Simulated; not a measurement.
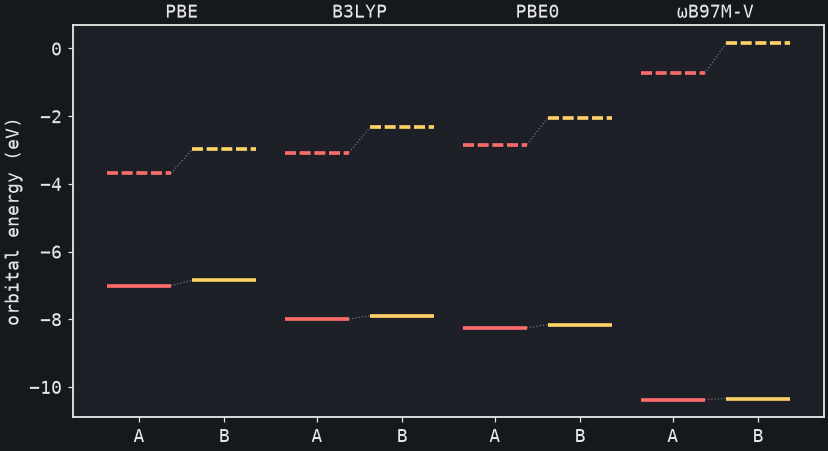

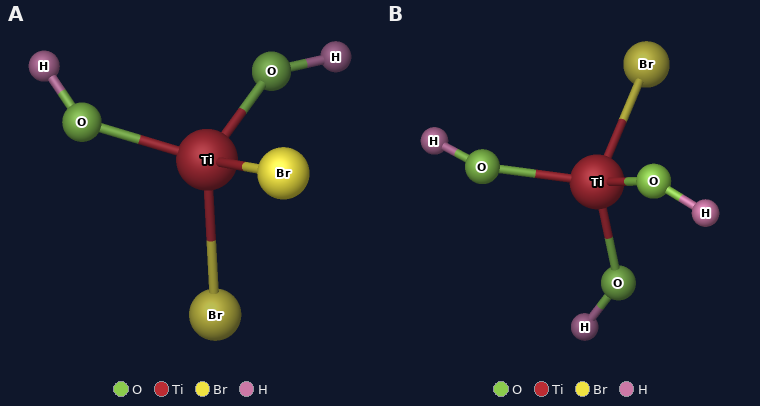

One change: A, TiH₂O₂Br₂ (SMILES [OH][Ti]([OH])([Br])[Br]), becomes B, TiH₃O₃Br (SMILES [OH][Ti]([OH])([OH])[Br]). Br on Ti is replaced by OH. HOMO (solid) and LUMO (dashed) computed in def2-TZVPP at PBE0-D4/def2-TZVP geometries, both minima by their frequencies, gas phase. Empty levels above zero depend strongly on the basis.

Q: What does the change do to HOMO and LUMO?

A: PBE: the HOMO rises by 0.16 eV, the LUMO rises by 0.71 eV, and the separation goes from 3.32 to 3.87 eV. B3LYP: the HOMO rises by 0.10 eV, the LUMO rises by 0.75 eV, and the separation goes from 4.92 to 5.57 eV. PBE0: the HOMO rises by 0.10 eV, the LUMO rises by 0.80 eV, and the separation goes from 5.42 to 6.12 eV. ωB97M-V: the HOMO rises by 0.03 eV, the LUMO rises by 0.89 eV, and the separation goes from 9.64 to 10.50 eV.

Q: Do the functionals agree on the effect?

A: They agree on the direction for both levels; the HOMO shift lies between 0.03 and 0.16 eV and the LUMO shift between 0.71 and 0.89 eV, while the separations themselves differ by up to 6.6 eV between functionals.
